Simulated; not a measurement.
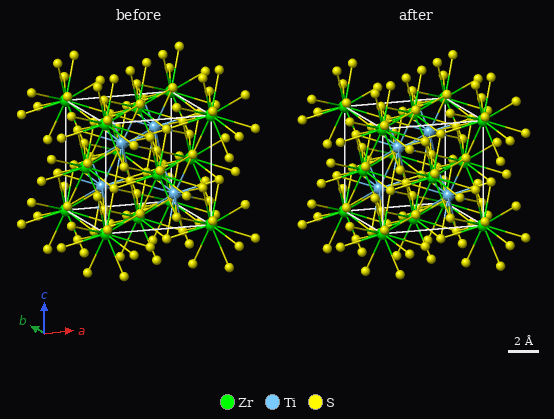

The structure of crystalline ZrTiS4 (a generated structure, set up in F-43m) (coarse preliminary run) before (left) and after (right) a relaxation, at one scale.

A ball-and-stick model of the conventional cell (4 times the calculation's cell), seen slightly off an axis. Lengths and directions refer to the drawn axes.

Computed with DFT PBE, scalar-relativistic, plane waves, PAW.

Input file:
```yaml
crystal:
  lattice:
    - [0.0, 3.86548352, 3.86548352]
    - [3.86548352, 0.0, 3.86548352]
    - [3.86548352, 3.86548352, 0.0]
  atoms:
    - { symbol: Zr, position: [0.0, 0.0, 0.0] }
    - { symbol: Ti, position: [0.25, 0.25, 0.25], spin: 1.0 }
    - { symbol: S, position: [0.62587, 0.62587, 0.12239] }
    - { symbol: S, position: [0.62587, 0.12239, 0.62587] }
    - { symbol: S, position: [0.12239, 0.62587, 0.62587] }
    - { symbol: S, position: [0.62587, 0.62587, 0.62587] }
basis:
  ecutwfc: 420
kpoints:
  mp_grid: { grid: [4, 4, 4] }
hamiltonian:
  xc: pbe
scf:
  occupations: { method: gaussian, width: 0.1 }
  lower_state_search: "off"
output:
  forces: true
  stress: true
  eigenvalues: true
  populations: true
magnetization:
  spin_polarized: true
relax:
  adjacent_minimum: "off"
  f_tol: 0.04
  max_steps: 70
  cell: { stress_tol: 0.4 }
```

Launched with:
```bash
dft run input.yaml --threads 1 --pin off --max-ram 2560MiB --backend cpu --events-out ev --progress --plain --runs-dir out
```

### What changed between the two?

After 2 accepted moves (3 points after the start) the energy has fallen by 0.467 eV per cell of the calculation. Largest force component: 0.11 eV/Å at the start, 0.016 eV/Å at the end. The pressure goes from −8.46 to −0.20 GPa. The SCF was repeated once at an unchanged geometry on a basis and grid sized afresh for the cell, which shifted the energy by 1.0 meV per cell of the calculation at most. The largest moves relative to the cell, 0.013 Å, are those of S3, S4, S5 and S6. S3 goes along [1 1 1]. Ti and Zr stay in place. Cell: a = b = c 7.731 → 7.379 Å (−4.5 %). Volume −13.0 %. Near-neighbour distances that change, for instance: Zr1–Ti2 3.348 → 3.195 Å, Ti2–S3 3.207 → 3.059 Å, Zr1–S3 3.203 → 3.060 Å. The space group stays F-43m (No. 216). The program noted that the starting moments weren't kept. The run may lie on a higher electronic state than the lowest, so the end point isn't shown to be the ground-state structure. The run took 96 s on 1 thread of AMD EPYC (Zen 3), with other jobs on the host, peak memory 0.43 GiB.
